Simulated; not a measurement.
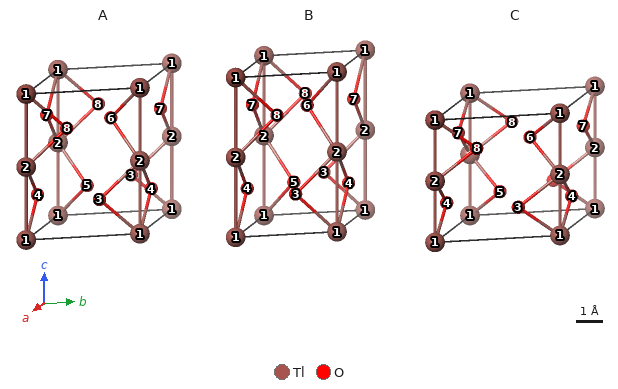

3 geometries from one relaxation of crystalline TlO3 (built on the random type) (coarse preliminary run), in shuffled order. The picture is a ball-and-stick view of the cell of the calculation, seen slightly off an axis.

Case: random cell with space group P6_3/mcm (No. 193).

The calculation used DFT PBE, scalar-relativistic, plane waves, PAW. Set-up: plane-wave cutoff 420 eV; k-point mesh 6 × 6 × 4; occupations gaussian; smearing width 0.1 eV; no spin polarisation; cell and atoms relaxed; force threshold 0.04 eV/Å; at most 70 steps.

**Order the frames from highest to lowest energy.**

C, A, B. They are steps 0, 4, 16, at +6.531 eV per cell of the calculation, +2.380 eV per cell of the calculation relative to the last. The energy falls by 6.531 eV per cell of the calculation in 13 accepted moves (16 points after the start). The largest force component goes from 0.79 to 0.0024 eV/Å. The pressure goes from 19.28 to 0.11 GPa. At 3 points the geometry stayed and the basis and grid were re-selected for the new cell (energy shift of 0.466 eV per cell of the calculation at most each time). The largest moves relative to the cell, 0.31 Å, are those of O3, O4, O5, O6, O7 and O8. O4 goes along −a. Tl stays in place. The drawn cell changes as follows: a = b 5.128 → 4.160 Å (−18.9 %), c 4.982 → 6.510 Å (+30.7 %); the volume changes by −14.0 %. Among the contacts that change: Tl1–Tl2 2.491 → 3.255 Å, Tl1–O3 2.115 → 2.352 Å. Bond angles that change, for instance: Tl1–O7–Tl2 72.2° → 87.6°. The space group stays P6_3/mcm (No. 193).

Timing: the PBE cell relaxation behind this (8 atoms in its input) took 24 s of wall time on one thread of AMD EPYC 9B45 (Zen 5), with a peak memory of 0.47 GiB. Launch command: `dft run input.yaml --threads 1 --pin off --max-ram 2560MiB --backend cpu --events-out ev --progress --plain --runs-dir out`. The host was shared with other jobs. The program was a development build.
